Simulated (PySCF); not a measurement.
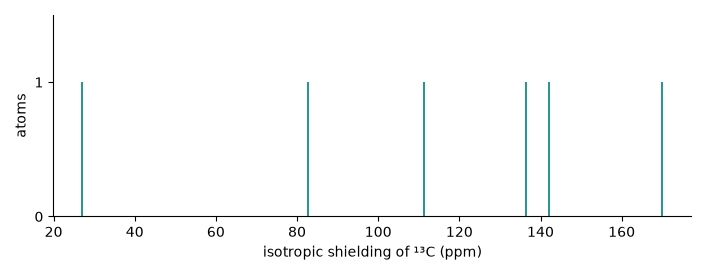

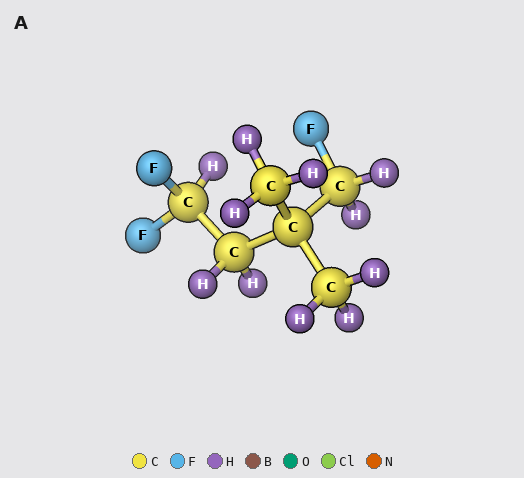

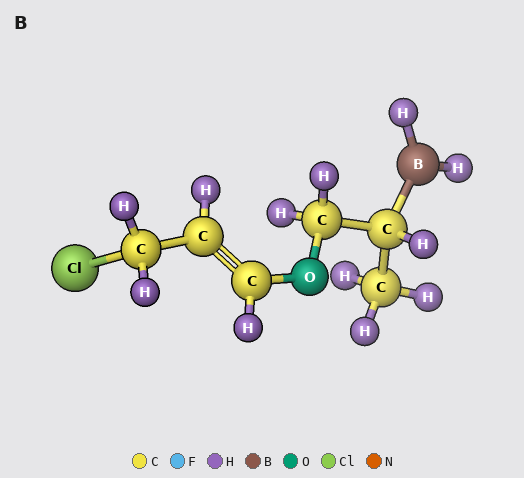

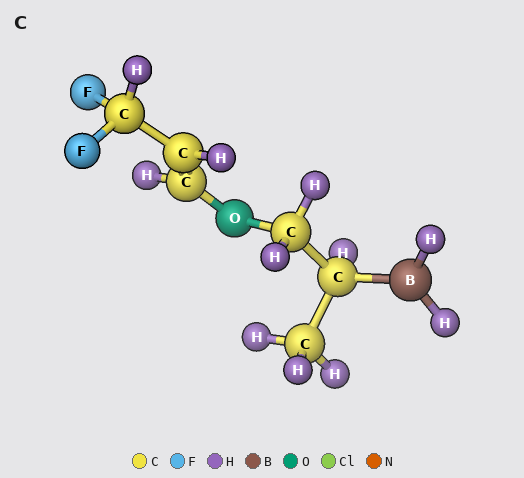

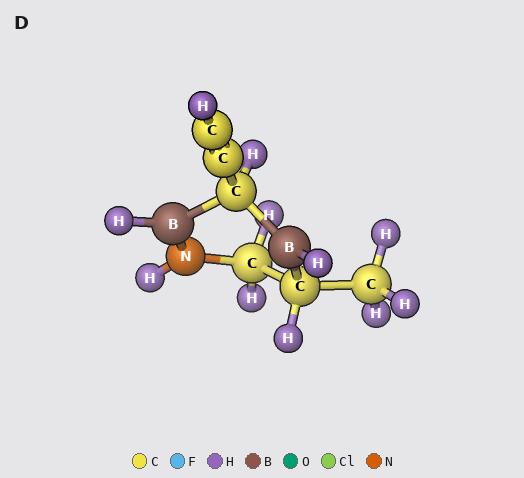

The sticks are computed shieldings of one of the molecules, for one fixed geometry (GFN2-xTB) with near-equal lines merged to their mean. Low shielding means a high chemical shift. Method: GIAO PBE0/pcSseg-1 NMR shielding, non-relativistic, gas phase (PySCF 2.14.0).

**Which molecule gives this pattern?**

B, `B[C@H](C)CO/C=C/CCl`. Its 6 C atoms give lines at 27.0, 82.7, 111.2, 136.5, 142.0, 170.0 ppm.

The geometry is semi-empirical. Around B such bond lengths and angles can be off by a tenth of an ångström or more and by several degrees, and values that hang on the shape move with them.

Timing: 4 timed runs behind this (PBE0/pcSseg-1 NMR shielding; inputs of 20 to 21 atoms) took 70 s to 1.8 min of wall time each, on one thread of Arm Neoverse N1. The hosts were shared with other jobs, which can slow a run.
